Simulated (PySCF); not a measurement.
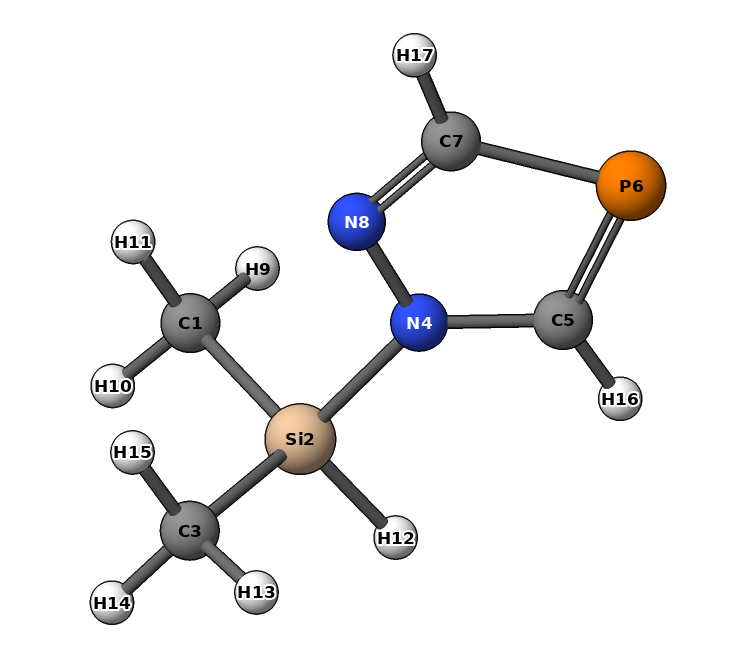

The questions are on isotropic NMR shieldings of the C atoms. The computed structure is the end point of a GFN2-xTB optimisation. No frequency run is at hand to confirm it as a minimum. Level of theory: GIAO PBE0/pcSseg-1 NMR shielding, non-relativistic, gas phase (PySCF 2.14.0).

Give the isotropic NMR shieldings of the C atoms atom by atom.

```
atom  σ (ppm)
  C1    187.5
  C3    187.5
  C5     16.6
  C7     16.6
```

The geometry is semi-empirical. Around P, Si such bond lengths and angles can be off by a tenth of an ångström or more and by several degrees, and values that hang on the shape move with them.

The PBE0/pcSseg-1 NMR shielding run behind this (17 atoms in its input) took 31 s on one thread of Intel Xeon Platinum 8488C, with a peak memory of 0.86 GiB. The host was shared, so the time is rough.
